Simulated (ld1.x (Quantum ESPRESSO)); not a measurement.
# Pseudopotential generation for As: ultrasoft, PBE

Do these settings give a usable potential? It is generated, then checked for transferability, scattering, ghosts and hardness.

Program: ld1.x (Quantum ESPRESSO) 7.5. Reference atom: PBE, scalar-relativistic, spherical and spin-unpolarised. All values are calculated.

## 1. Starting point

The settings as typed:

```json
{
  "element": "arsenic (As, Z = 33)",
  "type": "ultrasoft",
  "frozen core": "[Ne]",
  "valence charge": "23",
  "reference configuration": "3s2 3p6 3d10 4s2 4p3",
  "partial waves": "3s (bound): rcut 0.80, rcutus 1.05 bohr; 4s (bound): rcut 0.80, rcutus 1.05 bohr; 3p (bound): rcut 0.90, rcutus 1.00 bohr; 4p (bound): rcut 0.90, rcutus 1.00 bohr; 3d (bound): rcut 0.55, rcutus 0.65 bohr; 3d channel at -2.1 Ry: rcut 0.55, rcutus 0.65 bohr",
  "local potential": "all-electron potential smoothed inside 0.60 bohr (lloc = -1)",
  "core correction": "Bessel-smoothed model core inside 0.55 bohr",
  "augmentation charge": "PSQ, inside the norm-conserving radii"
}
```

The nodes and maxima of the atom's own shells, from an earlier all-electron run, set the scale for the radii.

All-electron outer shells of the reference configuration (PBE, scalar-relativistic, ld1.x):

| shell | level (eV) | outermost node (bohr) | outermost maximum (bohr) |
| --- | --- | --- | --- |
| 2s | -1486.76 | 0.06 | 0.17 |
| 2p | -1303.65 | – | 0.14 |
| 3s | -190.31 | 0.25 | 0.52 |
| 3p | -133.68 | 0.22 | 0.52 |
| 3d | -40.65 | – | 0.47 |
| 4s | -14.49 | 0.73 | 1.61 |
| 4p | -5.19 | 0.78 | 2.00 |

## 2. Generating the potential

Input file As.in:

```
 &input
   title='As', zed=33., rel=1, dft='PBE', iswitch=3,
   config='[Ar] 3d10 4s2 4p3',
   nld=3, rlderiv=1.15, eminld=-16.0, emaxld=5.0, deld=0.04
 /
 &inputp
   pseudotype=3, tm=.true., lloc=-1, rcloc=0.60,
   nlcc=.true., new_core_ps=.true., rcore=0.55,
   which_augfun='PSQ', rmatch_augfun_nc=.true.,
   file_pseudopw='As.UPF', file_wfcaegen='ae.wfc', file_wfcncgen='nc.wfc', file_beta='beta', file_chi='chi', file_wfcusgen='us.wfc'
 /
6
3S  1  0   2.00   0.00  0.80  1.05  0.0
4S  2  0   2.00   0.00  0.80  1.05  0.0
3P  2  1   6.00   0.00  0.90  1.00  0.0
4P  3  1   3.00   0.00  0.90  1.00  0.0
3D  3  2  10.00   0.00  0.55  0.65  0.0
3D  3  2   0.00  -2.10  0.55  0.65  0.0
 &test
   configts(1)='3s2 3p6 3d10 4s2 4p3'
 /
```

Launch:

```bash
ld1.x < As.in > As.out
```

What the program wrote to As.out (without the banner and most projector matrices):

```text
     Program LD1 v.7.5
     --------------------------- All-electron run ----------------------------

     As
     scalar relativistic calculation

     atomic number is 33.00
     dft =PBE   lsd =0 sic =0 latt =0  beta=0.20 tr2=1.0E-14
     Exchange-correlation= PBE
                           (   1   4   3   4   0   0   0)
     mesh =1209 r(mesh) =  99.83237 a.u. xmin = -7.00 dx = 0.01250
     1 Ry =  13.60569312 eV, c = 137.03599908

     n l     nl                  e(Ry)          e(Ha)          e(eV)
     1 0     1S 1( 2.00)      -861.3695      -430.6848    -11719.5295
     2 0     2S 1( 2.00)      -109.2749       -54.6374     -1486.7602
     2 1     2P 1( 6.00)       -95.8167       -47.9084     -1303.6530
     3 0     3S 1( 2.00)       -13.9872        -6.9936      -190.3057
     3 1     3P 1( 6.00)        -9.8251        -4.9126      -133.6776
     3 2     3D 1(10.00)        -2.9874        -1.4937       -40.6457
     4 0     4S 1( 2.00)        -1.0653        -0.5326       -14.4939
     4 1     4P 1( 3.00)        -0.3818        -0.1909        -5.1949

     final scf error:  5.2E-15 reached in  40 iterations

     Etot =   -4521.616832 Ry,   -2260.808416 Ha,  -61519.731037 eV

     Ekin =    4608.673546 Ry,    2304.336773 Ha,   62704.197967 eV
     Encl =  -10898.739009 Ry,   -5449.369505 Ha, -148284.898385 eV
     Eh   =    1935.664236 Ry,     967.832118 Ha,   26336.053587 eV
     Exc  =    -167.215605 Ry,     -83.607802 Ha,   -2275.084206 eV

     normalization and overlap integrals

     s(1S/1S) =  1.000000  <r> =   0.0455  <r2> =    0.0028  r(max) =   0.0296
     s(2S/2S) =  1.000000  <r> =   0.2028  <r2> =    0.0485  r(max) =   0.1701
     s(2P/2P) =  1.000000  <r> =   0.1772  <r2> =    0.0385  r(max) =   0.1358
     s(3S/3S) =  1.000000  <r> =   0.5983  <r2> =    0.4125  r(max) =   0.5239
     s(3P/3P) =  1.000000  <r> =   0.6172  <r2> =    0.4477  r(max) =   0.5239
     s(3D/3D) =  1.000000  <r> =   0.6783  <r2> =    0.5823  r(max) =   0.4740
     s(4S/4S) =  1.000000  <r> =   1.9394  <r2> =    4.3371  r(max) =   1.6136
     s(4P/4P) =  1.000000  <r> =   2.5548  <r2> =    7.7624  r(max) =   1.9957

     ------------------------ End of All-electron run ------------------------

     --------------------- Generating US pseudopotential ---------------------

      Generating local potential from pseudized AE potential:
      Matching radius rcloc =   0.6000

      Local pseudo, rcloc= 0.594 Estimated cut-off energy=    69.22 Ry

      Computing core charge for nlcc:

       r > 0.55 : true rho core
      Core charge pseudized with two Bessel functions
      Integrated core pseudo-charge :   0.82
      Wfc-us  3S rcutus= 1.055  Estimated cut-off energy=    49.57 Ry
      Wfc-us  4S rcutus= 1.055  Estimated cut-off energy=   102.26 Ry
      Wfc-us  3P rcutus= 1.003  Estimated cut-off energy=    83.77 Ry
      Wfc-us  4P rcutus= 1.003  Estimated cut-off energy=   156.81 Ry
      Wfc-us  3D rcutus= 0.656  Estimated cut-off energy=   263.72 Ry
      Wfc-us  3D rcutus= 0.656  Estimated cut-off energy=   266.65 Ry

     Q pseudized with Bessel functions
     Expected ecutrho=    1661.0693 due to l1=  2   l2=  2

     ------------------- End of pseudopotential generation -------------------

     [... the all-electron block is printed once more ...]


     Computing logarithmic derivative in   1.14426
     Computing logarithmic derivative in   1.14426
     Computing the partial wave expansion
     R is outside the sphere for l=    0 j= 0.00
     R is outside the sphere for l=    0 j= 0.00
     R is outside the sphere for l=    1 j= 0.00
     R is outside the sphere for l=    1 j= 0.00
     R is outside the sphere for l=    2 j= 0.00
     R is outside the sphere for l=    2 j= 0.00

     ---------------------- Testing the pseudopotential ----------------------

     As
     scalar relativistic calculation

     atomic number is 33.00   valence charge is 23.00
     dft =PBE   lsd =0 sic =0 latt =0  beta=0.20 tr2=1.0E-14
     mesh =1209 r(mesh) =  99.83237 xmin = -7.00 dx = 0.01250

     n l     nl             e AE (Ry)        e PS (Ry)    De AE-PS (Ry)
     1 0     3S   1( 2.00)      -13.98721      -13.98686       -0.00035
     2 1     3P   1( 6.00)       -9.82512       -9.82481       -0.00032
     3 2     3D   1(10.00)       -2.98741       -2.98718       -0.00023
     2 0     4S   1( 2.00)       -1.06528       -1.06523       -0.00005
     3 1     4P   1( 3.00)       -0.38182       -0.38177       -0.00005

     eps = 7.4E-15  iter =  7

     Etot =   -4521.616832 Ry,   -2260.808416 Ha,  -61519.731037 eV
     Etotps =  -673.596058 Ry,    -336.798029 Ha,   -9164.741257 eV

     Ekin =     327.079578 Ry,     163.539789 Ha,    4450.144361 eV
     Encl =   -1659.692300 Ry,    -829.846150 Ha,  -22581.264117 eV
     Ehrt =     566.890333 Ry,     283.445166 Ha,    7712.935899 eV
     Ecxc =     -58.059709 Ry,     -29.029855 Ha,    -789.942589 eV
     (Ecc =      -1.985113 Ry,      -0.992556 Ha,     -27.008838 eV)
     Epseu=     150.186041 Ry,      75.093021 Ha,    2043.385190 eV

     ---------------------- End of pseudopotential test ----------------------
```

Wall time 2.2 s (1 thread of Neoverse-V2, shared host). (Generation and the later configuration tests together.)

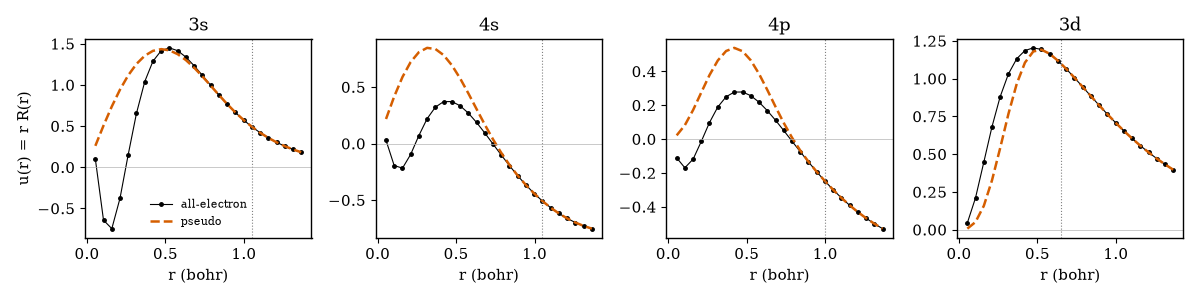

Bound waves of the atom and their pseudo partners (3s, 4s, 4p, 3d), with the matching radii dotted. The curves join 26 sampled radii, too few to resolve the innermost nodes.

[end of part 1 of 2]
